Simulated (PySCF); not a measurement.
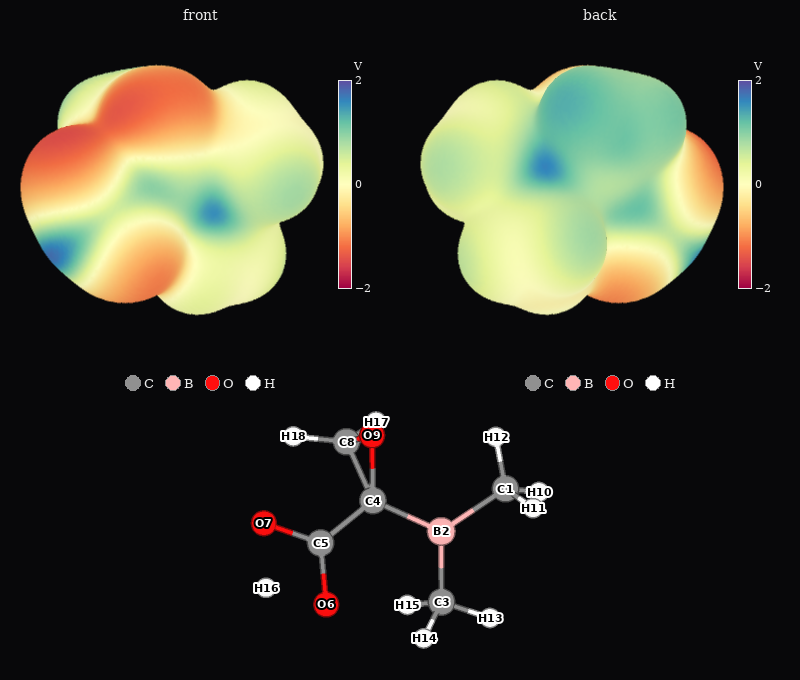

Figure. C$_{5}$H$_{9}$BO$_{3}$. The electrostatic potential painted on the density surface at 0.002 e/bohr³, seen from the front and from behind; the colour scale runs from red (negative) to blue (positive). The bare structure is drawn below in the same view.

Geometry: GFN2-xTB; at this geometry the atoms fall into two loosely joined parts.

Theory: PBE0/pcSseg-1, SCF density, gas phase, non-relativistic (PySCF 2.14.0).

The calculation's input:

```
{"job": {"kind": "nmr", "xc": "PBE0", "basis": "pcSseg-1", "pop": false}, "charge": 0, "multiplicity": 1}
C     -1.115986     1.806775    -0.662085
B     -0.707968     0.327993    -0.342256
C     -1.665263    -0.889319    -0.580357
C      0.729456     0.065769     0.275126
C      1.499962    -1.151735    -0.077067
O      1.123284    -2.031483    -0.909791
O      2.630257    -1.467529     0.398276
C      1.017026     0.578143     1.646511
O      1.578493     1.174761     0.542140
H     -2.146773     2.032401    -0.396661
H     -1.047692     1.954814    -1.741018
H     -0.464515     2.548518    -0.206593
H     -2.648130    -0.612827    -0.951234
H     -1.217893    -1.579971    -1.294184
H     -1.801462    -1.471799     0.330357
H      2.312083    -2.429769    -0.467864
H      0.237270     1.136141     2.155212
H      1.687854     0.009117     2.281488
```

Command:

```sh
OMP_NUM_THREADS=1 python ens_run.py task.json out
```

Which sites attract a positive test charge, and which a negative one?

A positive charge is drawn to the negative regions and a negative charge to the positive ones. The most negative region (about −1.4 V) lies over O7, the most positive (about +1.6 V) over B2 and H16. O7 is a likely acceptor of a hydrogen bond.

Timing: the PBE0/pcSseg-1 NMR shielding run behind this (18 atoms in its input) took 37 s (wall time) on one thread of Arm Neoverse V1, with a peak memory of 0.9 GiB. The host was shared with other jobs, which can slow a run.
